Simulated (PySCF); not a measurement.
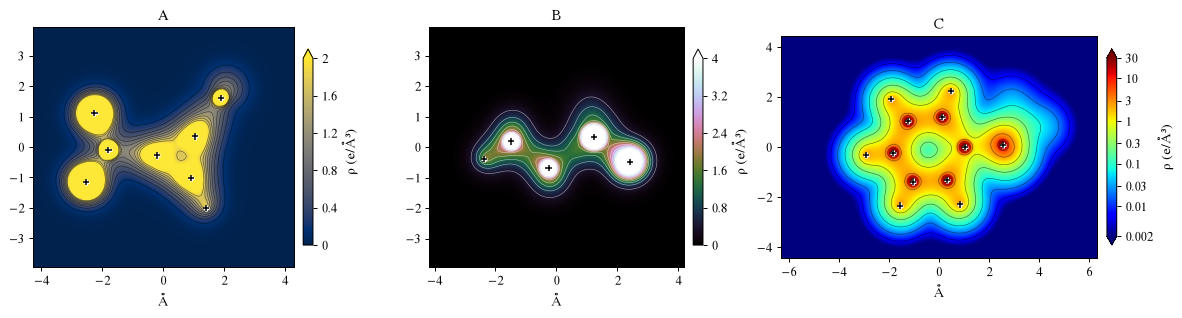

The electron density of 3 systems, each on a plane through atoms (crosses mark nuclei in the plane).

These are results of PySCF, PBE0/pcSseg-1, SCF density, gas phase, non-relativistic, not measurements.

System 1: C$_{3}$H$_{3}$B$_{2}$F$_{2}$ (SMILES Bc1c[c+]1B(F)F) (charge +1), the plane of atoms C4, B5 and F6. Geometry: PBE0-D3(BJ)/def2-SVP.

```
atom    x (Å)    y (Å)    z (Å)
   B  -2.0512  -0.4274   0.0352
   C  -0.6809   0.2133   0.2632
   C   0.1332   1.1869   0.8117
   C   0.6976   0.2299   0.0517
   B   1.9560  -0.4762  -0.6513
   F   1.7157  -1.4722  -1.4408
   F   3.1359  -0.0168  -0.3962
   H  -2.6930  -0.0566  -0.9106
   H  -2.4172  -1.2690   0.8108
   H   0.2041   2.0880   1.4264
```

System 2: C$_{3}$H$_{5}$F$_{3}$O$_{2}$S (SMILES CCS(=O)(=O)C(F)(F)F), the plane of atoms C2, S3 and O4. Geometry: GFN2-xTB.

```xyz
14

C     1.4579   -0.7283    0.8295
C     1.0635    0.5372    0.1066
S    -0.6279    0.9993    0.5714
O    -1.0273    2.1818   -0.1200
O    -0.8039    0.9242    1.9854
C    -1.6843   -0.4003   -0.1764
F    -1.6215   -1.5122    0.5521
F    -1.2211   -0.6898   -1.3975
F    -2.9472   -0.0251   -0.2783
H     0.9388   -1.5935    0.4256
H     1.2072   -0.6332    1.8835
H     2.5279   -0.9009    0.7385
H     1.0708    0.4493   -0.9758
H     1.6665    1.3910    0.4083
```

System 3: C$_{6}$H$_{9}$BN (SMILES CN[b-]1ccccc1) (charge −1), the plane of atoms C5, C6 and H15. Geometry: GFN2-xTB.

```csv
atom,x (Å),y (Å),z (Å)
C,2.6343,-0.6437,-0.0963
N,1.8574,0.5640,-0.1822
B,0.3388,0.3706,-0.0402
C,-0.4682,-0.5262,-0.9387
C,-1.8306,-0.6394,-0.7480
C,-2.4940,0.0566,0.2559
C,-1.8028,0.9035,1.1157
C,-0.4387,1.0938,1.0204
H,2.4377,-1.1132,0.8705
H,3.7126,-0.4218,-0.1530
H,2.4177,-1.4039,-0.8758
H,2.0591,1.0219,-1.0678
H,-0.0478,-1.1158,-1.7623
H,-2.4295,-1.2887,-1.3959
H,-3.5712,-0.0627,0.3696
H,-2.3828,1.4243,1.8849
H,0.0080,1.7808,1.7431
```

Q: Which map belongs to which system?

A: Panel A is system 1, C$_{3}$H$_{3}$B$_{2}$F$_{2}$: the plane holds B, C, F and H. B–F (1.29 Å): ρ at the midpoint is about 2.4 e/Å³. Panel B is system 2, C$_{3}$H$_{5}$F$_{3}$O$_{2}$S: the plane holds C, S, O and H. S–O (1.43 Å): ρ at the midpoint is about 2.3 e/Å³. Panel C is system 3, C$_{6}$H$_{9}$BN: the plane holds N, B, C and H. C–C (1.38 Å): the density is about 2.1 e/Å³ at the midpoint.

Cost: 3 timed runs behind this (PBE0/pcSseg-1 NMR shielding; inputs of 10 to 17 atoms) took 31 to 56 s of wall time each, on one thread of Arm Neoverse N1 or Intel Xeon at 2.5 GHz. The hosts were shared, so the times are rough.
